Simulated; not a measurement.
# C2H6Ge···H2O: what the fields show

Input file:

```
crystal:
  periodic: [false, false, false]
  atoms:
    - { symbol: Ge, position_ang: [0.0, 0.0, 0.0] }
    - { symbol: H, position_ang: [0.9237, 0.0, 1.4863] }
    - { symbol: O, position_ang: [1.9022, 0.0, 0.5126] }
    - { symbol: H, position_ang: [2.2186, -0.9521, 0.3959] }
    - { symbol: C, position_ang: [-0.9232, 1.5994, -0.6527] }
    - { symbol: H, position_ang: [-1.9758, 1.3458, -0.8971] }
    - { symbol: H, position_ang: [-0.9048, 2.384, 0.1322] }
    - { symbol: H, position_ang: [-0.4128, 1.976, -1.5636] }
    - { symbol: C, position_ang: [-0.9232, -1.5994, -0.6527] }
    - { symbol: H, position_ang: [-1.4228, -2.1111, 0.1962] }
    - { symbol: H, position_ang: [-1.6833, -1.3066, -1.4068] }
    - { symbol: H, position_ang: [-0.1873, -2.288, -1.1178] }
basis:
  gaussian: { orbitals: def2-SVP }
hamiltonian:
  xc: pbe
relax:
  f_tol: 0.15
  max_steps: 25
  restrain:
    - { distance: [1, 2], at: 1.01, k: 30.0 }
    - { distance: [0, 1], at: 2.75, k: 30.0 }
    - { distance: [0, 2], at: 2.97, k: 30.0 }
output:
  orbitals: {}
```

Command:

```sh
dft run input.yaml --threads 4 --pin off --max-ram 5120MiB --backend cpu --events-out ev --progress --plain --runs-dir out
```

The fields are those of the run's last geometry, not of the input's.

Not at a stationary point (largest force 0.8 eV/Å).

Level of theory: RKS PBE/def2-SVP.

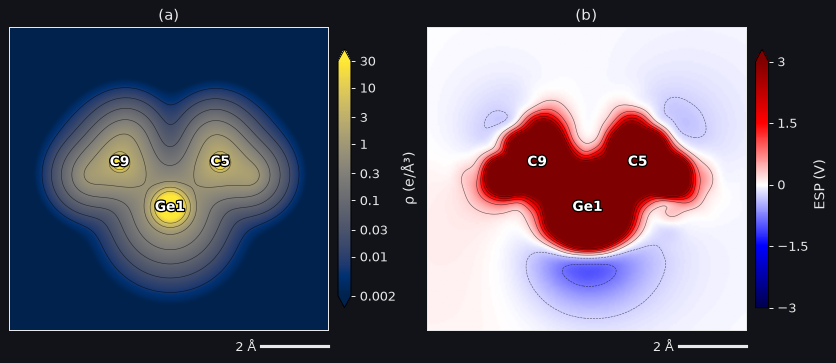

Figure 1. (a) total electron density; (b) electrostatic potential on the plane of atoms C5, Ge1 and C9.

What does the map show?

Answer. The plane passes through Ge and C nuclei. C–Ge (2.01 Å): the density is about 0.8 e/Å³ at the midpoint. Outside the dense part of the complex the potential is most negative (−1.0 V) near Ge1.

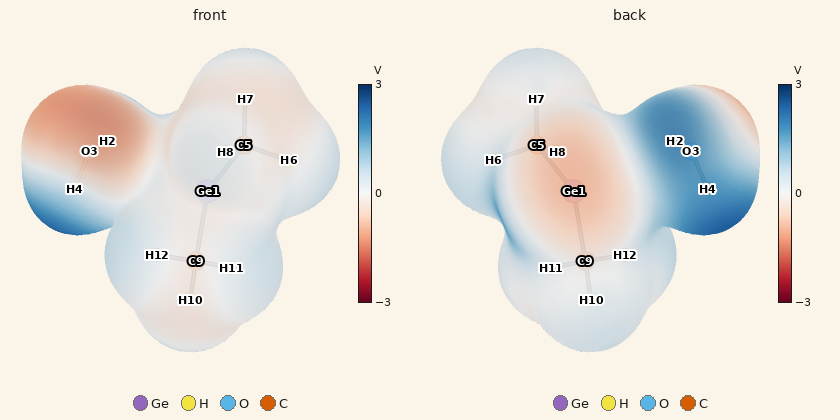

Figure 2. The molecular electrostatic potential painted on the density surface at 0.002 e/bohr³, seen from the front and from behind; red is negative and blue positive.

Which sites attract a positive test charge, and which a negative one?

Answer. A positive charge is drawn to the negative regions and a negative charge to the positive ones. The most negative region (about −1.3 V) lies over O3, the most positive (about +2.4 V) over H4. O3 is a likely acceptor of a hydrogen bond.

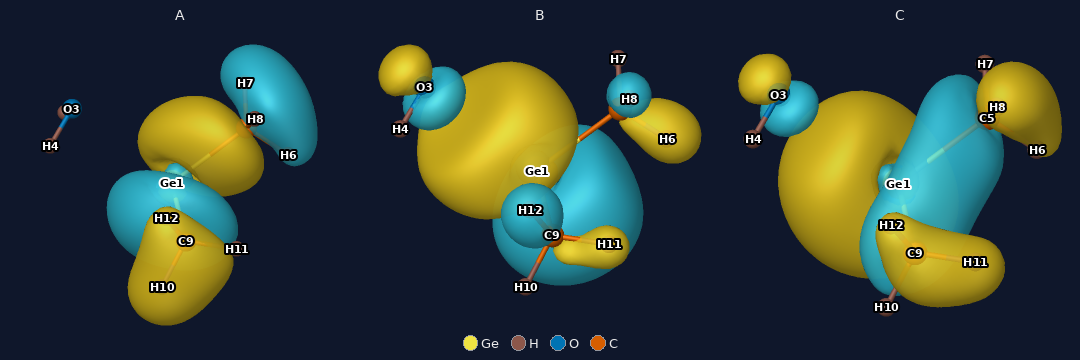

Figure 3. Three frontier orbitals at ±0.08 Å⁻³ᐟ² (yellow and cyan are the two phases), in no order.

Order the three orbitals by energy and name them.

Answer. A is the HOMO−1 (−6.54 eV). It lies mainly on Ge1 (about 30 %), C9 (about 25 %) and C5 (about 25 %). C is the HOMO (−4.81 eV). By Hirshfeld shares it lies mainly on Ge1 (about 60 %), C5 (about 15 %) and C9 (about 10 %). B is the LUMO (−2.47 eV). By Hirshfeld shares it lies mainly on Ge1 (about 70 %) and O3 (about 5 %).

What is the HOMO–LUMO gap?

Answer. 2.34 eV between the orbital energies.

Run time: the PBE/def2-SVP relaxation behind this (12 atoms in its input) took 14 s of wall time on 4 threads of Intel Xeon Platinum 8488C (Sapphire Rapids), with a peak memory of 0.18 GiB. The host was shared, so the time is rough. The program was a development build.
